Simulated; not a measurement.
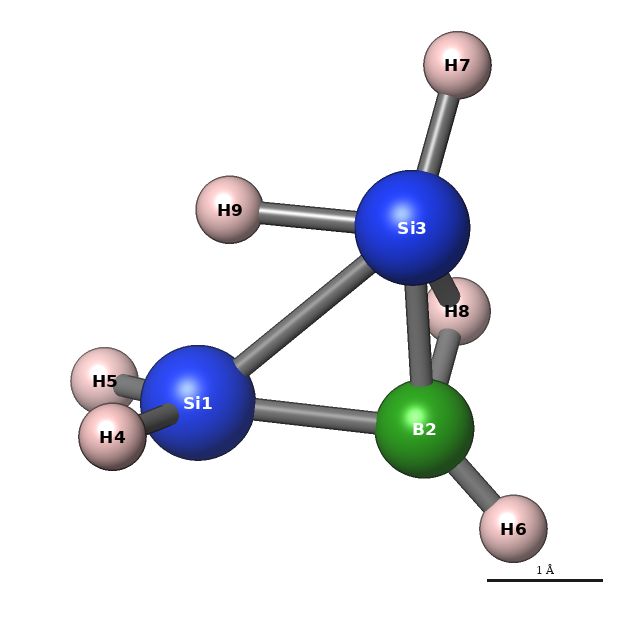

Orthographic view with a scale bar. The species has charge +1 and is a spin singlet. The geometry was computed by an optimisation with PBE0-D4/def2-TZVP. No frequency run is at hand to confirm it as a minimum.

Write Cartesian coordinates in Å in the frame of the picture: x to the right, y up, z towards the viewer, origin at the mean of the atomic positions.

```xyz
9
BH6Si2
Si  -1.10  -0.62  -0.05
B    0.89  -0.84  -0.07
Si   0.78   0.92   0.56
H   -1.85  -0.91   1.19
H   -1.92  -0.43  -1.26
H    1.67  -1.72  -0.17
H    1.18   2.34   0.46
H    1.17   0.19  -0.91
H   -0.82   1.08   0.23
```

Run time: the PBE0-D4/def2-TZVP run behind this (9 atoms in its input) took 20 s (wall time) on 2 threads of Arm Neoverse V2. The host was shared, and the program was a development build.
